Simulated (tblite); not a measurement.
# GFN2-xTB run of C5H6 (SMILES C=C1C=C1C)

Aim: the electronic atomisation energy of C5H6 at GFN2-xTB, from 3 runs. 

Program for the calculation: tblite 0.8.0.

9 further runs of the same task are left out: 9 set aside as unsound or not needed.

### 1 The structure to begin with

C5H6: 11 atoms, total charge 0, spin state singlet. As SMILES, `C=C1C=C1C`. Geometry: optimised at GFN2-xTB.

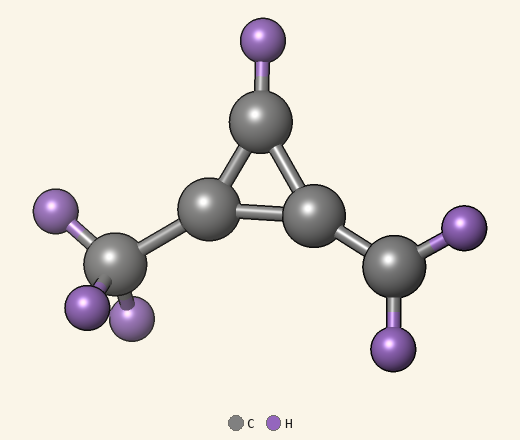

The structure, seen from a chosen angle (carbon grey, hydrogen purple).

### 2 The harmonic vibrations at GFN2-xTB

The input, geom.xyz:

```xyz
11
start geometry
C     -1.518834     0.827155     1.247017
C     -0.607789     0.023174     0.755062
C      0.174666    -1.198452     0.769697
C      0.401232    -0.343744    -0.219977
C      1.125948     0.022840    -1.438469
H     -2.065008     0.580222     2.141492
H     -1.755013     1.765400     0.774209
H      0.396800    -2.121669     1.248004
H      1.644409     0.969997    -1.286119
H      1.849085    -0.743873    -1.712828
H      0.419504     0.161851    -2.257488
```

The input, run.py:

```python
import json
import numpy as np
from tblite.interface import Calculator
from tblite.interface import symbols_to_numbers
from ase.data import atomic_masses

symbols = list(map(str, np.loadtxt("geom.xyz", skiprows=2, usecols=0, dtype=str, ndmin=1)))
numbers = np.array(symbols_to_numbers(symbols))
positions = np.loadtxt("geom.xyz", skiprows=2, usecols=(1, 2, 3), ndmin=2) / 0.52917721

tb = Calculator("GFN2-xTB", numbers, positions, charge=0, uhf=0)
tb.set("verbosity", 0)
tb.set("accuracy", 0.01)
res = tb.singlepoint()
h = 0.005  # bohr
n = positions.size
H, D = np.zeros((n, n)), np.zeros((n, 3))
for a in range(n):
    g, d = [], []
    for sign in (1, -1):
        x = positions.ravel().copy()
        x[a] += sign * h
        tb.update(x.reshape(-1, 3))
        y = tb.singlepoint()
        g.append(y.get('gradient').ravel())
        d.append(y.get('dipole'))
    H[a], D[a] = (g[0] - g[1]) / (2 * h), (d[0] - d[1]) / (2 * h)
mass = np.repeat(atomic_masses[numbers], 3)
H = (H + H.T) / 2 / np.sqrt(np.outer(mass, mass))
# project out translations and rotations
com = positions - atomic_masses[numbers] @ positions / atomic_masses[numbers].sum()
T = [np.tile(v, len(numbers)) for v in np.eye(3)] + [np.cross(com, v).ravel() for v in np.eye(3)]
U, sv, _ = np.linalg.svd((np.array(T) * np.sqrt(mass)).T)
Q = U[:, (sv > 1e-3 * sv.max()).sum():]
w, V = np.linalg.eigh(Q.T @ H @ Q)
freq = np.sign(w) * np.sqrt(np.abs(w)) * 5140.487
inten = (((Q @ V).T / np.sqrt(mass)) @ D) ** 2
inten = inten.sum(axis=1) * 974.88
print(f"E = {res.get('energy'):.8f} Eh, max gradient {np.abs(res.get('gradient')).max():.2e} Eh/bohr")
print("mode   frequency/cm^-1   IR/(km/mol)")
for i, (v, s) in enumerate(zip(freq, inten), 1):
    print(f"{i:4d} {v:14.2f} {s:14.3f}")
zpe = freq[freq > 0].sum() / 2 / 219474.63
print(f"imaginary modes: {(freq < -10).sum()}, zero-point energy {zpe:.6f} Eh = {zpe * 2625.4996:.4f} kJ/mol")
out = {k: np.asarray(res.get(k)).tolist() for k in ("energy", "gradient", "charges", "dipole", "orbital-energies", "orbital-occupations")}
out.update(symbols=symbols, positions=(positions * 0.529177210903).tolist(), frequencies=freq.tolist(), intensities=inten.tolist(), zpe=zpe)
json.dump(out, open("results.json", "w"))
```

Run with:

```sh
python run.py
```

What it wrote:

```text
E = -13.63461508 Eh, max gradient 2.52e-05 Eh/bohr
mode   frequency/cm^-1   IR/(km/mol)
   1          85.10          0.950
   2         208.12          0.145
   3         268.44          0.971
   4         403.77          0.090
   5         425.44          2.536
   6         698.45         13.934
   7         718.30         10.393
   8         732.81          0.813
   9         795.97         28.659
  10         871.17         13.382
  11         981.97          4.502
  12        1007.15          8.771
  13        1012.76         12.818
  14        1053.66          1.702
  15        1162.28          9.827
  16        1385.38          5.907
  17        1429.94          9.465
  18        1456.15          5.006
  19        1461.69          9.935
  20        1704.01        122.005
  21        1990.12        126.997
  22        2994.21         14.561
  23        3006.77         15.124
  24        3016.67         31.694
  25        3091.29         32.567
  26        3105.89         50.093
  27        3216.93         10.943
imaginary modes: 0, zero-point energy 0.087218 Eh = 228.9918 kJ/mol
```

Wall time 0.67 s (1 thread of Intel Xeon at 2.70GHz, shared host).

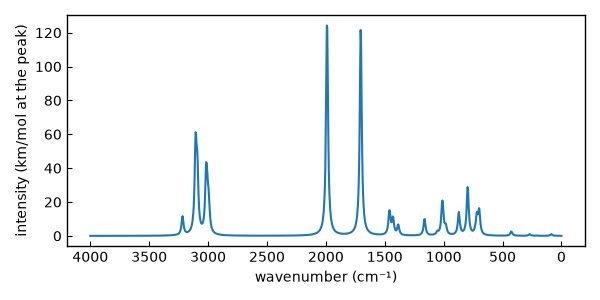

Harmonic infrared spectrum, unscaled, lines broadened by 10 cm⁻¹.

### 3 The C atom: the energy at GFN2-xTB

The input, input.xyz:

```xyz
1

C      0.000000     0.000000     0.000000
```

The input, xtb_job.py:

```python
import json
import numpy as np
from ase.io import read
from tblite.ase import TBLite
from ase.units import kJ, mol as mol_
from ase.units import Debye

mol = read("input.xyz")
start = mol.get_positions()

mol.calc = TBLite(
    method="GFN2-xTB",
    charge=0,
    multiplicity=3,
    accuracy=0.1,
    spin_polarization=1.0,
    verbosity=0,
)
print(f"Energy: {mol.get_potential_energy() / (kJ / mol_):.6f} kJ/mol")
print(f"Dipole: {np.linalg.norm(mol.get_dipole_moment()) / Debye:.4f} D")
for a, q in zip(mol, mol.get_charges()):
    print(f"{a.symbol}{a.index + 1} {q:+.4f}")
json.dump(dict(energy=mol.get_potential_energy(), forces=mol.get_forces().tolist(), dipole=mol.get_dipole_moment().tolist(), charges=mol.get_charges().tolist(),
               symbols=mol.get_chemical_symbols(), start=start.tolist(), final=mol.positions.tolist()), open("results.json", "w"))
```

Run the same way, it converges to -1.83865 Eh (log not shown).

### 4 The H atom: a single-point energy at GFN2-xTB

The input, xtb_job.py:

```python
# GFN2-xTB single point
import json
import numpy as np
from tblite.interface import Calculator

symbols = ["H"]
numbers = np.array([1])
positions = np.array([
    [0.000000, 0.000000, 0.000000],
]) / 0.52917721

calc = Calculator("GFN2-xTB", numbers, positions, charge=0, uhf=1)
calc.set("verbosity", 0)
calc.set("accuracy", 0.1)
calc.add("spin-polarization", 1.0)
wfn = calc.singlepoint()

print(f"total energy: {wfn.get('energy') * 27.211386:.8f} eV")
eps = np.atleast_2d(wfn.get("orbital-energies")) * 27.211386
occ = np.atleast_2d(wfn.get("orbital-occupations"))
filled = occ.sum(axis=0) if eps.shape[0] == 1 else occ[0]
homo = np.nonzero(filled > 0.5)[0].max()
print(f"HOMO {eps[0, homo]:.4f} eV")
if homo + 1 < eps.shape[1]:
    print(f"LUMO {eps[0, homo + 1]:.4f} eV, gap {eps[0, homo + 1] - eps[0, homo]:.4f} eV")
mu = wfn.get("dipole") * 2.541746
print(f"Dipole moment: {np.linalg.norm(mu):.4f} D, components " + " ".join(f"{c:.4f}" for c in mu))
q = wfn.get("charges")
print("Charges:", " ".join(f"{s}{i + 1}={c:+.4f}" for i, (s, c) in enumerate(zip(symbols, q))))
out = {k: np.asarray(wfn.get(k)).tolist() for k in ("energy", "gradient", "charges", "dipole", "orbital-energies", "orbital-occupations")}
out.update(symbols=symbols, positions=(positions * 0.529177210903).tolist())
json.dump(out, open("results.json", "w"))
```

Run the same way, it converges to -0.42930 Eh (log not shown).

### 5 Results

Level: GFN2-xTB.

| quantity | value |
| --- | --- |
| molecule: total energy | -13.63462 Eh |
| molecule: dipole moment | 2.08 D |
| molecule: HOMO energy | -9.50 eV |
| molecule: LUMO energy | -5.88 eV |
| molecule: HOMO–LUMO gap | 3.63 eV |
| molecule: largest force on an atom | 0.002 eV/Å |
| molecule: lowest harmonic wavenumber | 85 cm⁻¹ |
| molecule: highest harmonic wavenumber | 3217 cm⁻¹ |
| molecule: zero-point energy | 229.0 kJ/mol |
| C atom: total energy | -1.83865 Eh |
| C atom: dipole moment | 0.00 D |
| C atom: largest force on an atom | 0.000 eV/Å |
| H atom: total energy | -0.42930 Eh |
| H atom: dipole moment | 0.00 D |
| H atom: HOMO energy (as the program lists it) | -12.66 eV |
| H atom: largest force on an atom | 0.000 eV/Å |
| electronic atomisation energy | 50.766 eV |

In words: Taking the molecule apart into free atoms costs 50.77 eV (4898 kJ/mol), before zero-point energy and without spin-orbit coupling. Tight-binding and semi-empirical models aren't fitted to free atoms, so this value can be far from the true one. All 27 modes (molecule) are real, so the shape is a minimum at this level.
